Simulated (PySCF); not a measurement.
| atom | x (Å) | y (Å) | z (Å) |
| --- | --- | --- | --- |
| W | 0.0356 | -0.0371 | 0.1472 |
| O | 0.0271 | -0.0884 | 2.2798 |
| H | -0.6598 | 0.5025 | 2.5993 |
| C | 0.0862 | -0.0241 | -1.8478 |
| O | 0.1042 | -0.0069 | -3.0156 |
| C | 2.0981 | -0.0380 | 0.1163 |
| O | 3.2452 | -0.0401 | 0.0013 |
| C | -2.0129 | -0.0687 | 0.0044 |
| O | -3.1547 | -0.0964 | -0.1703 |
| C | 0.0391 | 2.0169 | 0.0627 |
| O | 0.0560 | 3.1625 | -0.0840 |
| C | 0.0715 | -2.0961 | 0.0438 |
| O | 0.0948 | -3.2381 | -0.1148 |

Geometry: PBE0-D3(BJ)/def2-SVP; core potentials replace the inner electrons of W.

The calculation used PBE0/def2-SVPD, SCF density, gas phase, scalar-relativistic core potentials on the heavy atoms in PySCF.

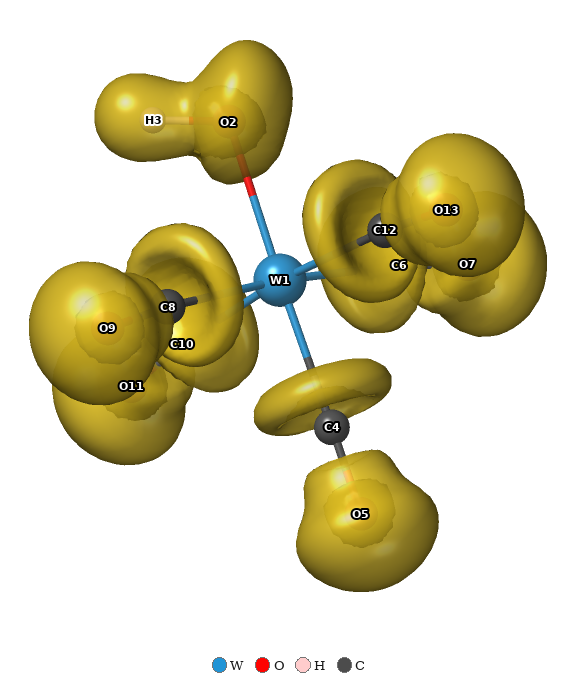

C5HO6W (SMILES [O+]#[C-]->[W-]([OH])(<-[C-]#[O+])(<-[C-]#[O+])(<-[C-]#[O+])<-[C-]#[O+]) (charge −1). Isosurface of the electron localisation function at 0.75 (yellow), seen from one side. Core shells and regions of very low density are left out.

Where are the electrons localised?

The surface consists of five lobes of the valence shell of C pointing towards W (polar bonds), five regions on O in which the atom's valence shell and bonds are merged and one joined region spread over several atoms (H, O), in which their bonds and any lone pairs are merged. Profiles from the grid: C–O (1.15 Å): the ELF peaks at about 0.90 between the atoms (a short, multiple covalent bond). C–W (2.00 Å): the ELF peaks at about 0.90 in the valence shell of C, 0.6 Å from its nucleus, and is about 0.20 at the midpoint.

Timing: the TDDFT PBE0/def2-SVPD run behind this (13 atoms in its input) took 82 s of wall time on one thread of Intel Xeon 6975P-C, with a peak memory of 1.4 GiB. The host was shared with other jobs, which can slow a run.
